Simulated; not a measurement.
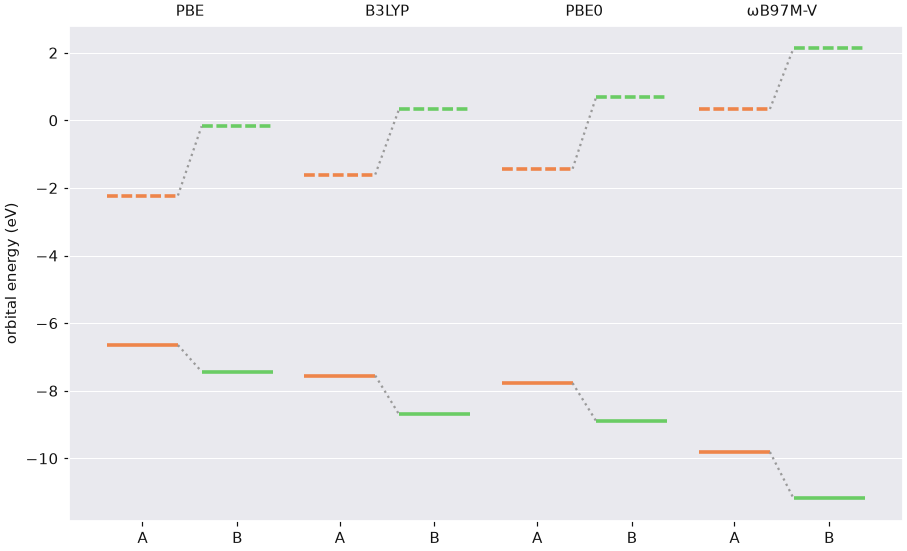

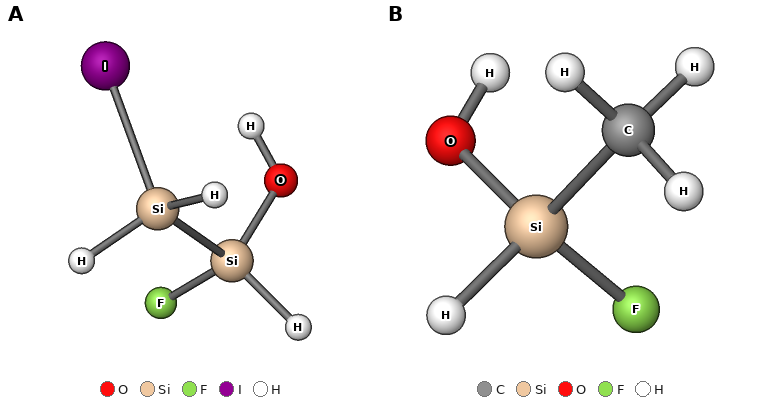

One change: A, Si₂H₄OIF (SMILES O[Si@H](F)[SiH2]I), becomes B, CH₅FOSi (SMILES C[Si@@H](O)F). SiH₂I (bound through Si) on Si is replaced by CH₃. HOMO (solid) and LUMO (dashed) computed in def2-TZVPP at PBE0-D4/def2-TZVP geometries, both minima by their frequencies, gas phase. Empty levels above zero depend strongly on the basis.

Q: What does the change do to HOMO and LUMO?

A: PBE: the HOMO falls by 0.78 eV, the LUMO rises by 2.05 eV, and the separation goes from 4.42 to 7.26 eV. B3LYP: the HOMO falls by 1.14 eV, the LUMO rises by 1.92 eV, and the separation goes from 5.95 to 9.01 eV. PBE0: the HOMO falls by 1.13 eV, the LUMO rises by 2.13 eV, and the separation goes from 6.34 to 9.60 eV. ωB97M-V: the HOMO falls by 1.38 eV, the LUMO rises by 1.80 eV, and the separation goes from 10.15 to 13.32 eV.

Q: Do the functionals agree on the effect?

A: They agree on the direction for both levels; the HOMO shift lies between −1.38 and −0.78 eV and the LUMO shift between 1.80 and 2.13 eV, while the separations themselves differ by up to 6.1 eV between functionals.

Caveats: core potentials past krypton; spin-orbit coupling is left out, and with I it can shift these values; one conformer of each flexible molecule.
